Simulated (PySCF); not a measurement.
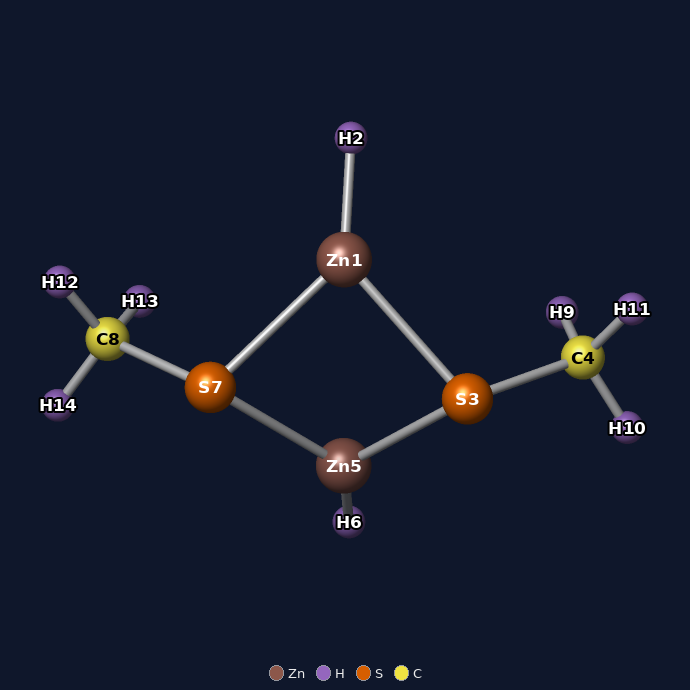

The computed structure is the end point of a PBE0-D3(BJ)/def2-SVP optimisation. No frequency run is at hand to confirm it as a minimum. Properties computed with delta-SCF UKS SCAN, pcX-2 on the ionised atom (unc-x2c-TZVPall on a metal), pcseg-1 elsewhere, spin-free X2C (PySCF 2.14.0).

Give the core-electron binding energies (to vacuum; p and d levels without spin–orbit splitting) of Zn1 2p, S3 1s, S3 2p, C4 1s.

| atom | level | binding energy (eV) |
| --- | --- | --- |
| Zn1 | 2p | 1034.3 |
| S3 | 1s | 2476.4 |
| S3 | 2p | 168.9 |
| C4 | 1s | 291.4 |

Timing: the PySCF run behind this (14 atoms in its input) needed 38 s of wall time on one thread of Arm Neoverse V2, with a peak memory of 0.97 GiB. The host was shared, so the time is rough.
